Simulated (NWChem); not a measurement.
Single-point calculation of CuHS

- system: CuHS
- method: SVWN5/aug-cc-pVDZ, RKS (NWChem 7.3.0)

The run did not end well.

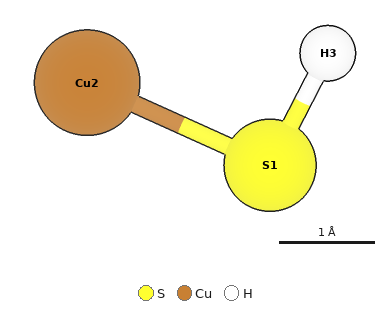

*The input geometry (ball-and-stick view, seen on its broad side; atoms are numbered from 1 in the order of the input). Sticks mark near contacts.*

Bond lengths as drawn: Cu–S 2.12 Å and H–S 1.35 Å.

## Input file
```
start test
memory 2200 mb
geometry units atomic noautosym nocenter noautoz
  S     -4.83357928     0.11132377    -7.00753911
  Cu    -7.92832706     0.80003445    -4.56682554
  H     -3.11275687     0.89763881    -5.30727692
  bqSi    -0.928233     0.885526    -0.403646
  bqH      1.587937     1.093396     0.987382
  bqH     -0.659703    -1.978921    -0.583736
end
basis spherical bse
  S library aug-cc-pVDZ
  Cu library aug-cc-pVDZ
  H library aug-cc-pVDZ
  bqSi library Si aug-cc-pVDZ
  bqH library H aug-cc-pVDZ
end
dft
  xc slater vwn_5
  grid fine
  convergence energy 1e-08
  maxiter 100
  mulliken
  print low
end
task dft energy
```

Hardware: 1 thread of Intel Xeon @ 2.50GHz (Skylake/Cascade Lake), 16 GiB of memory available, shared host.

Launch command:
```bash
nwchem test.nw > test.out
```

## Output
```
Northwest Computational Chemistry Package (NWChem) 7.3.0
             --------------------------------------------------------

           Job information
           ---------------

    nwchem branch   = 7.3.0
    use scalapack   = T
    input           = test.nw
    prefix          = test.
    data base       = ./test.db
    status          = startup
    nproc           =        1

           Memory information
           ------------------

    heap     =     72089600 doubles =      550.0 Mbytes
    stack    =     72089597 doubles =      550.0 Mbytes
    global   =    144179200 doubles =     1100.0 Mbytes (distinct from heap & stack)
    total    =    288358397 doubles =     2200.0 Mbytes
    verify   = yes
    hardfail = no

           Directory information
           ---------------------

  0 permanent = .
  0 scratch   = .

                                NWChem Input Module
                                -------------------

                             Geometry "geometry" -> ""
                             -------------------------

 Output coordinates in a.u. (scale by  1.000000000 to convert to a.u.)

  No.       Tag          Charge          X              Y              Z
 ---- ---------------- ---------- -------------- -------------- --------------
    1 S                   16.0000    -4.83357928     0.11132377    -7.00753911
    2 Cu                  29.0000    -7.92832706     0.80003445    -4.56682554
    3 H                    1.0000    -3.11275687     0.89763881    -5.30727692
    4 bqSi                 0.0000    -0.92823300     0.88552600    -0.40364600
    5 bqH                  0.0000     1.58793700     1.09339600     0.98738200
    6 bqH                  0.0000    -0.65970300    -1.97892100    -0.58373600

      Atomic Mass
      -----------

      S                 31.972070
      Cu                62.929800
      H                  1.007825

 Effective nuclear repulsion energy (a.u.)     128.2088981730

            Nuclear Dipole moment (a.u.)
            ----------------------------
        X                 Y               Z
 ---------------- ---------------- ----------------
  -310.3715100900    25.8798181800  -249.8658433400

            XYZ format geometry
            -------------------
     6
 geometry
 S                    -2.55782019     0.05891001    -3.70823027
 Cu                   -4.19549030     0.42336003    -2.41666018
 H                    -1.64720012     0.47501004    -2.80849020
 bqSi                 -0.49119979     0.46860021    -0.21360028
 bqH                   0.84030013     0.57860029     0.52250009
 bqH                  -0.34909982    -1.04719997    -0.30889981

 ==============================================================================
                                internuclear distances
 ------------------------------------------------------------------------------
       center one      |      center two      | atomic units |       a.u.
 ------------------------------------------------------------------------------
    2 Cu               |   1 S                |     4.00111  |     4.00111
    3 H                |   1 S                |     2.54370  |     2.54370
    5 bqH              |   4 bqSi             |     2.88258  |     2.88258
    6 bqH              |   4 bqSi             |     2.88264  |     2.88264
    6 bqH              |   5 bqH              |     4.11818  |     4.11818
 ------------------------------------------------------------------------------
                         number of included internuclear distances:          5
 ==============================================================================

 ==============================================================================
                                 internuclear angles
 ------------------------------------------------------------------------------
        center 1       |       center 2       |       center 3       |  degrees
 ------------------------------------------------------------------------------
    2 Cu               |   1 S                |   3 H                |    93.57
    5 bqH              |   4 bqSi             |   6 bqH              |    91.17
    5 bqH              |   4 bqSi             |   6 bqH              |    91.17
    6 bqH              |   4 bqSi             |   5 bqH              |    91.17
 ------------------------------------------------------------------------------
                            number of included internuclear angles:          4
 ==============================================================================

                      Basis "ao basis" -> "" (spherical)
                      -----
  [basis functions not shown]

 Summary of "ao basis" -> "" (spherical)
 ------------------------------------------------------------------------------
       Tag                 Description            Shells   Functions and Types
 ---------------- ------------------------------  ------  ---------------------
 S                        aug-cc-pVDZ               11       27   5s4p2d
 Cu                       aug-cc-pVDZ               19       59   7s6p4d2f
 H                        aug-cc-pVDZ                5        9   3s2p
 bqSi                     aug-cc-pVDZ               11       27   5s4p2d
 bqH                      aug-cc-pVDZ                5        9   3s2p

                                 NWChem DFT Module
                                 -----------------

  Caching 1-el integrals
   Time after variat. SCF:     67.0

     ---------------------------------------------
      Total Density - Mulliken Population Analysis
     ---------------------------------------------

    Atom       Charge   Shell Charges
 -----------   ------   -------------------------------------------------------
    1 S   16    16.46   2.00  2.02  0.92  0.88  0.05  6.00  2.33  2.08  0.15  0.03 -0.00
    2 Cu  29    28.71   2.00  2.00  2.01  0.03  0.67 -0.14  0.01  6.00  6.00  0.01  0.12 -0.00 -0.00  9.67  0.01  0.33 -0.01  0.00  0.01
    3 H    1     0.79   0.57  0.16  0.03  0.03 -0.00
    4 X    0     0.03  -0.00 -0.00 -0.00 -0.00  0.00 -0.00 -0.00  0.01  0.02  0.00  0.01
    5 X    0     0.00  -0.00  0.00  0.00 -0.00  0.00
    6 X    0    -0.00  -0.00 -0.00 -0.00 -0.00 -0.00
   Time prior to 1st pass:     67.0

           Memory utilization after 1st SCF pass:
           Heap Space remaining (MW):       36.08            36076808
          Stack Space remaining (MW):       72.09            72088716

   convergence    iter        energy       DeltaE   RMS-Dens  Diis-err    time
 ---------------- ----- ----------------- --------- --------- ---------  ------
 d= 0,ls=0.0,diis     1  -2035.0547706981 -2.16D+03  1.30D-01  3.12D+00   157.0
 d= 0,ls=0.5,diis     2  -2002.5284611854  3.25D+01  3.44D-02  1.72D+02   249.0
```

## Outcome

- outcome: stopped at the time limit
- wall time: 5 min
- peak memory: 0.17 GiB

## Diagnosis

The run was cut off by its time limit, so the output is incomplete.
